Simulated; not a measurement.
# Lutetium, beta-Sn type under LDA: from relaxation to bulk modulus, part 2 of 2

Aim: take lutetium in the beta-Sn type structure, relax it, solve it on a dense k-mesh, switch on spin-orbit coupling, then scale the cell to 7 volumes from 88 to 112 % of the relaxed one and try a fit of the equation of state. The k-meshes are 11×11×7 for the relaxation; 20×20×10 for the dense run; 12×12×6 for spin-orbit coupling; 14×14×7 for the volumes.

DFT, LDA (PW92), plane waves (420 eV) with PAW, scalar-relativistic.

### 3 The energy on a finer k-mesh

Contents of input.yaml:

```yaml
crystal:
  lattice:
    - [-2.2763664906, 1.8638226313, 1.6647671125]
    - [1.8638226313, -2.2763664906, 1.6647671125]
    - [4.075073492, 4.075073492, -2.4203419464]
  atoms:
    - { symbol: Lu, position: [0.958393814, 0.041606186, 0.0] }
    - { symbol: Lu, position: [0.791606186, 0.208393814, 0.5] }
hamiltonian:
  xc: lda
  pseudopotentials:
    kind: paw
    paw:
      Lu: "pseudopotentials/Lu.paw"
basis:
  ecutwfc: 420
  fft_grid_basis: typed
kpoints:
  mp_grid: { grid: [20, 20, 10], shift: [0, 0, 0] }
magnetization:
  spin_polarized: false
scf:
  occupations: { method: fermi_dirac, width: 0.1 }
output:
  write_density: true
  write_potential: true
  elf: true
  volumetric_format: npy
```

The program printed, shortened:

```text
Warning: <dir> the record states the generating functional pbe (its physics header spells it `PBE`), which answers neither for hamiltonian.xc's functional nor for the lda family's — results may be inconsistent (PPs are generated against a specific XC)
Warning: RAYON_NUM_THREADS=2 ignored (pool sized by the plan → 2); use --threads N
band count auto-derived: 31 (N_el = 50.0; filled up to band 25; 30 by the electrons, moments and atoms)
[...]
Pseudopotentials: kind: paw
Pseudopotential: Lu, paw, valence charge 25, recommended cutoff 420 eV (normal), <dir>
Functional definition: SPW92
[...]
Space group: C2/c (ITA 15), of the structure as read, at distance tolerance 3.7e-5 Å
k-points: 1062 of 4000
[...]
SCF iter   1: F=—  HF=-28986.043836 eV  |F-HF|=—  |Δ(HF+E_count)|=         —  Δρ=4.04e-3  dr2=4.32e-3  ethr=1.77e-3  ⟨swp⟩=5.3  Hψ=143558  notcnv=0
[...]
SCF iter   8: F=-28986.037402 eV  HF=-28986.037402 eV  |F-HF|=1.94e-8  |Δ(HF+E_count)|=   2.67e-7  Δρ=3.79e-6  dr2=2.55e-9  ethr=2.00e-10  ⟨swp⟩=6.5  Hψ=140277  notcnv=0
[...]
SCF converged after 8 iterations
Free energy (F): -28986.037402 eV
[...]
E sigma→0 (E₀):  -28985.988846 eV
Entropy (-TS):   -0.097113 eV (-48.556 meV/atom)
Fermi energy:    15.218687 eV
[...]
--- Band table (eV; the first three rows and the last of 1062) ---
[...]
```

Run time: 1.8 min. Hardware: 2 threads of an Arm CPU, shared host; peak memory 1.3 GiB.

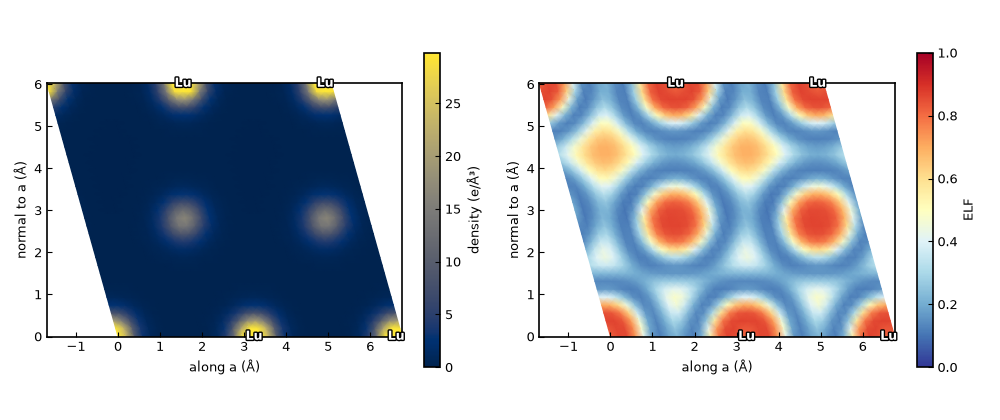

Density (left) and ELF (right) in a lattice plane of the grid's cell (edges 3.38 and 6.25 Å, at 0.042 of the third edge), which holds Lu. Only atoms in the plane are labelled; the density scale stops at 29.80 e/Å³. Both are smooth fields of the valence electrons: close to the nuclei they are not physical.

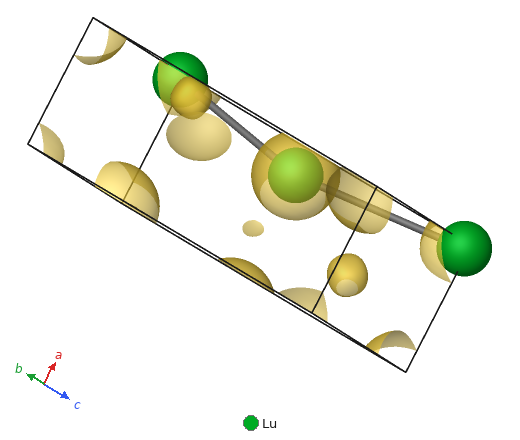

Surface of ELF = 0.66, drawn in one cell.

The highest ELF values outside the cores: 0.72 between the atoms, 2.3 Å from Lu.

### 4 A two-component run at the same geometry

input.yaml, as its differences from that of step 3:

```diff
@@ -11,3 +11,3 @@
   pseudopotentials:
-    kind: paw
+    kind: paw_fr
     paw:
@@ -18,5 +18,6 @@
 kpoints:
-  mp_grid: { grid: [20, 20, 10], shift: [0, 0, 0] }
+  mp_grid: { grid: [12, 12, 6], shift: [0, 0, 0] }
 magnetization:
-  spin_polarized: false
+  noncollinear: true
+  spin_orbit: true
 scf:
```

The program printed, shortened:

```text
Warning: <dir> the record states the generating functional pbe (its physics header spells it `PBE`), which answers neither for hamiltonian.xc's functional nor for the lda family's — results may be inconsistent (PPs are generated against a specific XC)
Warning: RAYON_NUM_THREADS=2 ignored (pool sized by the plan → 2); use --threads N
band count auto-derived: 62 (N_el = 50.0; filled up to band 50; 60 by the electrons, moments and atoms)
[...]
Pseudopotentials: kind: paw_fr
Pseudopotential: Lu, paw_fr, valence charge 25, recommended cutoff 420 eV (normal), <dir>
[... 1 set-up line as earlier in the session ...]
[...]
SCF converged after 9 iterations
Magnetization: |M| = 0.0000 μB,  M = (+0.0000, +0.0000, +0.0000) μB
Absolute magnetization: 0.0000 μB (∫|m|)
  site 0: m = (+0.0000, +0.0000, +0.0000) μB, |m| = 0.0000 μB  (R = 1.35 Å)
  site 1: m = (+0.0000, +0.0000, +0.0000) μB, |m| = 0.0000 μB  (R = 1.35 Å)
Free energy (F): -29018.830575 eV
[...]
E sigma→0 (E₀):  -29018.781872 eV
Entropy (-TS):   -0.097407 eV (-48.703 meV/atom)
Fermi energy:    15.207177 eV
[...]
--- Band table (eV; the first three rows and the last of 242) ---
[...]
```

It took 3.1 min on 2 threads of an Arm CPU, shared host; peak memory 1.3 GiB.

With and without spin-orbit coupling:

|  | scalar-relativistic | with spin-orbit coupling |
| --- | --- | --- |
| k-mesh | 20×20×10 | 12×12×6 |
| gap on the mesh | none (levels filled in part) | none (levels filled in part) |

The meshes differ, so small differences between the columns need not come from spin-orbit coupling.

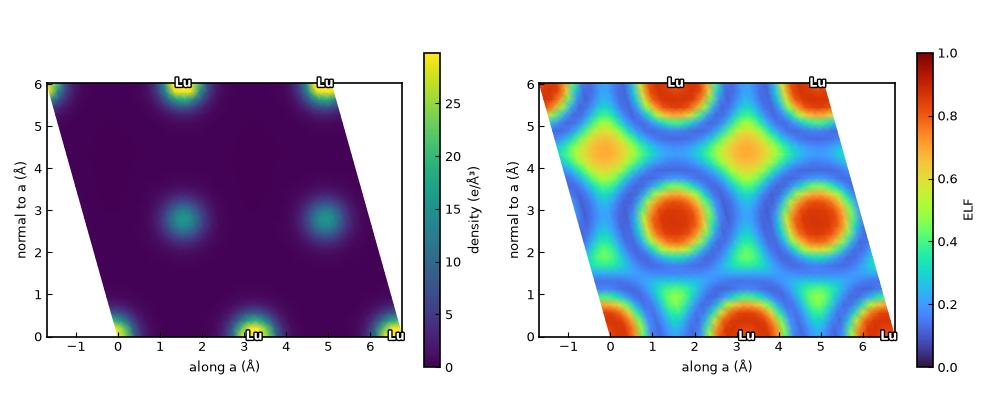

Density (left) and ELF (right) in a lattice plane of the grid's cell (edges 3.38 and 6.25 Å, at 0.042 of the third edge), which holds Lu. Only atoms in the plane are labelled; the density scale stops at 29.80 e/Å³. Both are smooth fields of the valence electrons: close to the nuclei they are not physical.

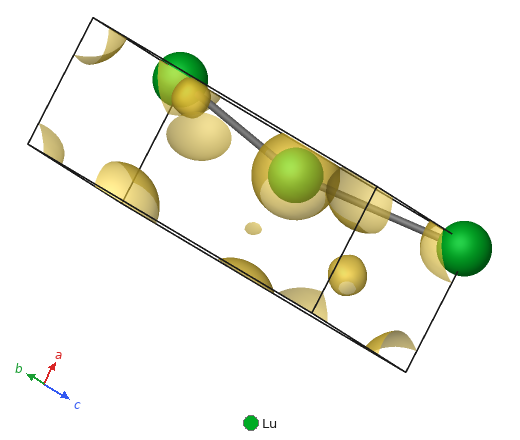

Surface of ELF = 0.66, drawn in one cell.

Outside the cores ELF peaks at 0.72 between the atoms, 2.3 Å from Lu.

### 5 Equation of state: 88 %

Contents of input.yaml:

```yaml
crystal:
  lattice:
    - [-2.181405521, 1.7860713531, 1.59531964]
    - [1.7860713531, -2.181405521, 1.59531964]
    - [3.9050776097, 3.9050776097, -2.3193748926]
  atoms:
    - { symbol: Lu, position: [0.958393814, 0.041606186, 0.0] }
    - { symbol: Lu, position: [0.791606186, 0.208393814, 0.5] }
hamiltonian:
  xc: lda
  pseudopotentials:
    kind: paw
    paw:
      Lu: "pseudopotentials/Lu.paw"
basis:
  ecutwfc: 420
  fft_grid_basis: typed
kpoints:
  mp_grid: { grid: [14, 14, 7], shift: [0, 0, 0] }
magnetization:
  spin_polarized: false
scf:
  occupations: { method: fermi_dirac, width: 0.1 }
  lower_state_search: "off"
output:
  stress: true
  write_density: true
  write_potential: true
  elf: true
  volumetric_format: npy
```

The program printed, shortened:

```text
Warning: <dir> the record states the generating functional pbe (its physics header spells it `PBE`), which answers neither for hamiltonian.xc's functional nor for the lda family's — results may be inconsistent (PPs are generated against a specific XC)
Warning: RAYON_NUM_THREADS=2 ignored (pool sized by the plan → 2); use --threads N
band count auto-derived: 31 (N_el = 50.0; filled up to band 25; 30 by the electrons, moments and atoms)
[...]
[... 3 set-up lines as earlier in the session ...]
[...]
SCF iter   8: F=-28985.885920 eV  HF=-28985.885920 eV  |F-HF|=2.81e-8  |Δ(HF+E_count)|=   1.61e-8  Δρ=4.56e-6  dr2=3.88e-9  ethr=6.58e-11  ⟨swp⟩=11.3  Hψ=106319  notcnv=0
[...]
SCF converged after 8 iterations
Free energy (F): -28985.885920 eV
[...]
E sigma→0 (E₀):  -28985.841406 eV
Entropy (-TS):   -0.089027 eV (-44.514 meV/atom)
Fermi energy:    17.531806 eV
[...]
--- Stress (GPa, compression-positive) ---
        8.567531       0.358723       0.076823
        0.358723       8.567531       0.076823
        0.076823       0.076823       8.255898
  P = ⅓ Tr σ = 8.4637 GPa (84.637 kbar)
--- Band table (eV; the first three rows and the last of 372) ---
[...]
```

Run time: 48 s. Hardware: 2 threads of an Arm CPU, shared host; peak memory 0.67 GiB.

### 6 Equation of state: 92 %

input.yaml, as its differences from that of step 5:

```diff
@@ -2,5 +2,5 @@
   lattice:
-    - [-2.181405521, 1.7860713531, 1.59531964]
-    - [1.7860713531, -2.181405521, 1.59531964]
-    - [3.9050776097, 3.9050776097, -2.3193748926]
+    - [-2.2139686131, 1.8127330652, 1.6191338918]
+    - [1.8127330652, -2.2139686131, 1.6191338918]
+    - [3.9633709443, 3.9633709443, -2.3539975327]
   atoms:
@@ -26,5 +26 @@
   stress: true
-  write_density: true
-  write_potential: true
-  elf: true
-  volumetric_format: npy
```

The program printed, shortened:

```text
Warning: <dir> the record states the generating functional pbe (its physics header spells it `PBE`), which answers neither for hamiltonian.xc's functional nor for the lda family's — results may be inconsistent (PPs are generated against a specific XC)
Warning: RAYON_NUM_THREADS=2 ignored (pool sized by the plan → 2); use --threads N
band count auto-derived: 31 (N_el = 50.0; filled up to band 25; 30 by the electrons, moments and atoms)
[...]
[... 3 set-up lines as earlier in the session ...]
[...]
SCF iter   7: F=-28985.973904 eV  HF=-28985.973904 eV  |F-HF|=5.33e-8  |Δ(HF+E_count)|=   2.75e-7  Δρ=2.13e-5  dr2=7.07e-8  ethr=2.00e-10  ⟨swp⟩=6.1  Hψ=78151  notcnv=0
[...]
SCF converged after 7 iterations
Free energy (F): -28985.973904 eV
[...]
E sigma→0 (E₀):  -28985.928076 eV
Entropy (-TS):   -0.091655 eV (-45.828 meV/atom)
Fermi energy:    16.694658 eV
[...]
--- Stress (GPa, compression-positive) ---
        5.218915       0.166454       0.030525
        0.166454       5.218915       0.030525
        0.030525       0.030525       5.078681
  P = ⅓ Tr σ = 5.1722 GPa (51.722 kbar)
```

Run time: 30 s. Hardware: 2 threads of an Arm CPU, shared host; peak memory 0.68 GiB.

### 7 Equation of state: 96 %

input.yaml, as its differences from that of step 6:

```diff
@@ -2,5 +2,5 @@
   lattice:
-    - [-2.2139686131, 1.8127330652, 1.6191338918]
-    - [1.8127330652, -2.2139686131, 1.6191338918]
-    - [3.9633709443, 3.9633709443, -2.3539975327]
+    - [-2.2456010099, 1.8386327511, 1.6422675015]
+    - [1.8386327511, -2.2456010099, 1.6422675015]
+    - [4.0199981799, 4.0199981799, -2.3876306129]
   atoms:
```

The program printed, shortened:

```text
Warning: <dir> the record states the generating functional pbe (its physics header spells it `PBE`), which answers neither for hamiltonian.xc's functional nor for the lda family's — results may be inconsistent (PPs are generated against a specific XC)
Warning: RAYON_NUM_THREADS=2 ignored (pool sized by the plan → 2); use --threads N
band count auto-derived: 31 (N_el = 50.0; filled up to band 25; 30 by the electrons, moments and atoms)
[...]
[... 3 set-up lines as earlier in the session ...]
[...]
SCF iter   8: F=-28986.022498 eV  HF=-28986.022498 eV  |F-HF|=1.07e-8  |Δ(HF+E_count)|=   9.51e-8  Δρ=6.07e-6  dr2=6.27e-9  ethr=5.44e-11  ⟨swp⟩=6.9  Hψ=60341  notcnv=0
[...]
SCF converged after 8 iterations
Free energy (F): -28986.022498 eV
[...]
E sigma→0 (E₀):  -28985.975527 eV
Entropy (-TS):   -0.093943 eV (-46.971 meV/atom)
Fermi energy:    15.926382 eV
[...]
--- Stress (GPa, compression-positive) ---
        2.396378       0.053017       0.003462
        0.053017       2.396378       0.003462
        0.003462       0.003462       2.356857
  P = ⅓ Tr σ = 2.3832 GPa (23.832 kbar)
```

It took 34 s on 2 threads of an Arm CPU, shared host; peak memory 0.68 GiB.

### 8 Equation of state: 100 %

input.yaml, as its differences from that of step 7:

```diff
@@ -2,5 +2,5 @@
   lattice:
-    - [-2.2456010099, 1.8386327511, 1.6422675015]
-    - [1.8386327511, -2.2456010099, 1.6422675015]
-    - [4.0199981799, 4.0199981799, -2.3876306129]
+    - [-2.2763664906, 1.8638226313, 1.6647671125]
+    - [1.8638226313, -2.2763664906, 1.6647671125]
+    - [4.075073492, 4.075073492, -2.4203419464]
   atoms:
```

The program printed, shortened:

```text
Warning: <dir> the record states the generating functional pbe (its physics header spells it `PBE`), which answers neither for hamiltonian.xc's functional nor for the lda family's — results may be inconsistent (PPs are generated against a specific XC)
Warning: RAYON_NUM_THREADS=2 ignored (pool sized by the plan → 2); use --threads N
band count auto-derived: 31 (N_el = 50.0; filled up to band 25; 30 by the electrons, moments and atoms)
[...]
[... 3 set-up lines as earlier in the session ...]
[...]
SCF iter   8: F=-28986.037670 eV  HF=-28986.037670 eV  |F-HF|=1.93e-8  |Δ(HF+E_count)|=   2.48e-7  Δρ=3.67e-6  dr2=2.41e-9  ethr=2.00e-10  ⟨swp⟩=7.0  Hψ=63623  notcnv=0
[...]
SCF converged after 8 iterations
Free energy (F): -28986.037670 eV
[...]
E sigma→0 (E₀):  -28985.989428 eV
Entropy (-TS):   -0.096485 eV (-48.243 meV/atom)
Fermi energy:    15.218756 eV
[...]
--- Stress (GPa, compression-positive) ---
        0.015560      -0.000526      -0.008868
       -0.000526       0.015560      -0.008868
       -0.008868      -0.008868       0.022018
  P = ⅓ Tr σ = 0.0177 GPa (0.177 kbar)
```

It took 34 s on 2 threads of an Arm CPU, shared host; peak memory 0.7 GiB.

### 9 Equation of state: 104 %

input.yaml, as its differences from that of step 8:

```diff
@@ -2,5 +2,5 @@
   lattice:
-    - [-2.2763664906, 1.8638226313, 1.6647671125]
-    - [1.8638226313, -2.2763664906, 1.6647671125]
-    - [4.075073492, 4.075073492, -2.4203419464]
+    - [-2.3063221165, 1.8883494259, 1.6866744552]
+    - [1.8883494259, -2.3063221165, 1.6866744552]
+    - [4.1286990296, 4.1286990296, -2.4521922035]
   atoms:
@@ -26 +26,5 @@
   stress: true
+  write_density: true
+  write_potential: true
+  elf: true
+  volumetric_format: npy
```

The program printed, shortened:

```text
Warning: <dir> the record states the generating functional pbe (its physics header spells it `PBE`), which answers neither for hamiltonian.xc's functional nor for the lda family's — results may be inconsistent (PPs are generated against a specific XC)
Warning: RAYON_NUM_THREADS=2 ignored (pool sized by the plan → 2); use --threads N
band count auto-derived: 31 (N_el = 50.0; filled up to band 25; 30 by the electrons, moments and atoms)
[...]
[... 3 set-up lines as earlier in the session ...]
[...]
SCF iter   8: F=-28986.024550 eV  HF=-28986.024550 eV  |F-HF|=5.01e-8  |Δ(HF+E_count)|=   1.09e-7  Δρ=3.78e-6  dr2=2.39e-9  ethr=6.13e-11  ⟨swp⟩=12.7  Hψ=117318  notcnv=0
[...]
SCF converged after 8 iterations
Free energy (F): -28986.024550 eV
[...]
E sigma→0 (E₀):  -28985.974803 eV
Entropy (-TS):   -0.099494 eV (-49.747 meV/atom)
Fermi energy:    14.564336 eV
[...]
--- Stress (GPa, compression-positive) ---
       -1.986850      -0.017924      -0.012335
       -0.017924      -1.986850      -0.012335
       -0.012335      -0.012335      -1.967179
  P = ⅓ Tr σ = -1.9803 GPa (-19.803 kbar)
--- Band table (eV; the first three rows and the last of 372) ---
[...]
```

Run time: 56 s. Hardware: 2 threads of an Arm CPU, shared host; peak memory 0.7 GiB.

### 10 Equation of state: 108 %

input.yaml, as its differences from that of step 9:

```diff
@@ -2,5 +2,5 @@
   lattice:
-    - [-2.3063221165, 1.8883494259, 1.6866744552]
-    - [1.8883494259, -2.3063221165, 1.6866744552]
-    - [4.1286990296, 4.1286990296, -2.4521922035]
+    - [-2.3355191668, 1.912255121, 1.7080270315]
+    - [1.912255121, -2.3355191668, 1.7080270315]
+    - [4.1809665913, 4.1809665913, -2.4832359067]
   atoms:
@@ -26,5 +26 @@
   stress: true
-  write_density: true
-  write_potential: true
-  elf: true
-  volumetric_format: npy
```

The program printed, shortened:

```text
Warning: <dir> the record states the generating functional pbe (its physics header spells it `PBE`), which answers neither for hamiltonian.xc's functional nor for the lda family's — results may be inconsistent (PPs are generated against a specific XC)
Warning: RAYON_NUM_THREADS=2 ignored (pool sized by the plan → 2); use --threads N
band count auto-derived: 31 (N_el = 50.0; filled up to band 25; 30 by the electrons, moments and atoms)
[...]
[... 3 set-up lines as earlier in the session ...]
[...]
SCF iter   8: F=-28985.987579 eV  HF=-28985.987579 eV  |F-HF|=1.94e-8  |Δ(HF+E_count)|=   1.59e-8  Δρ=3.58e-6  dr2=2.30e-9  ethr=2.77e-11  ⟨swp⟩=5.2  Hψ=49584  notcnv=0
[...]
SCF converged after 8 iterations
Free energy (F): -28985.987579 eV
[...]
E sigma→0 (E₀):  -28985.936118 eV
Entropy (-TS):   -0.102922 eV (-51.461 meV/atom)
Fermi energy:    13.956890 eV
[...]
--- Stress (GPa, compression-positive) ---
       -3.667959      -0.015844      -0.011081
       -0.015844      -3.667959      -0.011081
       -0.011081      -0.011081      -3.652363
  P = ⅓ Tr σ = -3.6628 GPa (-36.628 kbar)
```

Run time: 40 s. Hardware: 2 threads of an Arm CPU, shared host; peak memory 0.72 GiB.

### 11 Equation of state: 112 %

input.yaml, as its differences from that of step 10:

```diff
@@ -2,5 +2,5 @@
   lattice:
-    - [-2.3355191668, 1.912255121, 1.7080270315]
-    - [1.912255121, -2.3355191668, 1.7080270315]
-    - [4.1809665913, 4.1809665913, -2.4832359067]
+    - [-2.3640039152, 1.935577604, 1.7288586825]
+    - [1.935577604, -2.3640039152, 1.7288586825]
+    - [4.2319590143, 4.2319590143, -2.5135222562]
   atoms:
@@ -26 +26,5 @@
   stress: true
+  write_density: true
+  write_potential: true
+  elf: true
+  volumetric_format: npy
```

The program printed, shortened:

```text
Warning: <dir> the record states the generating functional pbe (its physics header spells it `PBE`), which answers neither for hamiltonian.xc's functional nor for the lda family's — results may be inconsistent (PPs are generated against a specific XC)
Warning: RAYON_NUM_THREADS=2 ignored (pool sized by the plan → 2); use --threads N
band count auto-derived: 31 (N_el = 50.0; filled up to band 25; 30 by the electrons, moments and atoms)
[...]
[... 3 set-up lines as earlier in the session ...]
[...]
SCF iter   8: F=-28985.930537 eV  HF=-28985.930537 eV  |F-HF|=2.84e-8  |Δ(HF+E_count)|=   4.37e-8  Δρ=4.30e-6  dr2=4.17e-9  ethr=3.91e-11  ⟨swp⟩=11.8  Hψ=108813  notcnv=0
[...]
SCF converged after 8 iterations
Free energy (F): -28985.930537 eV
[...]
E sigma→0 (E₀):  -28985.877214 eV
Entropy (-TS):   -0.106647 eV (-53.323 meV/atom)
Fermi energy:    13.391224 eV
[...]
--- Stress (GPa, compression-positive) ---
       -5.077514      -0.004752      -0.007698
       -0.004752      -5.077514      -0.007698
       -0.007698      -0.007698      -5.073630
  P = ⅓ Tr σ = -5.0762 GPa (-50.762 kbar)
--- Band table (eV; the first three rows and the last of 372) ---
[...]
```

It took 63 s on 2 threads of an Arm CPU, shared host; peak memory 0.73 GiB.

### 12 Energy and pressure against volume

The cell was scaled evenly, with its shape and the fractional positions fixed.

| V (Å³/atom) | E − E₀ (meV/atom) | P from the stress (GPa) | P from the fit (GPa) |
| --- | --- | --- | --- |
| 22.898 | 74.0 | 8.46 | 8.38 |
| 23.939 | 30.6 | 5.17 | 5.08 |
| 24.979 | 6.9 | 2.38 | 2.28 |
| 26.020 | 0.0 | 0.02 | -0.09 |
| 27.061 | 7.3 | -1.98 | -2.10 |
| 28.102 | 26.6 | -3.66 | -3.80 |
| 29.143 | 56.1 | -5.08 | -5.25 |

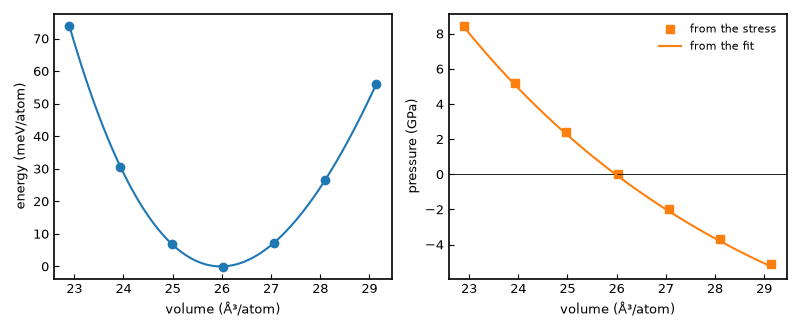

Energy and pressure against volume; the lines are the Birch-Murnaghan fit.

A third-order Birch-Murnaghan fit gives V₀ = 25.979 Å³/atom, B₀ = 55 GPa and B₀′ = 3.1; it misses no point by more than 0.05 meV/atom.

The fit is made to E(σ → 0), while the stress belongs to the free energy F; that is one source of the offset between the two pressures.

### 13 What came out

This closing draws on all 2 parts.

| quantity | value |
| --- | --- |
| space group (spins left aside) | P6_3/mmc (No. 194) |
| conventional cell | a = 3.380 Å, c = 5.259 Å (c/a = 1.556) |
| volume | 26.020 Å³/atom |
| shortest distance | 3.274 Å |
| gap on the mesh | none (levels filled in part) |
| highest ELF outside the cores | 0.72, 2.30 Å from the nearest atom |
| V₀, B₀, B₀′ | 25.979 Å³/atom, 55 GPa, 3.1 |

The relaxation shrank the cell by 16.0 % in volume. What began as beta-Sn type has relaxed into hcp. What follows belongs to that structure, not to the type named at the start. The mesh has less symmetry than the lattice, which may have let the distortion in. Levels at the Fermi energy are filled in part, as in a metal. The total energy of the spin-orbit run lies -16.4 eV/atom from the scalar one, but the two kinds of run don't share a zero of energy: only differences within one kind count. The fitted modulus is 55 GPa; letting shape and positions relax at each volume could only lower it.
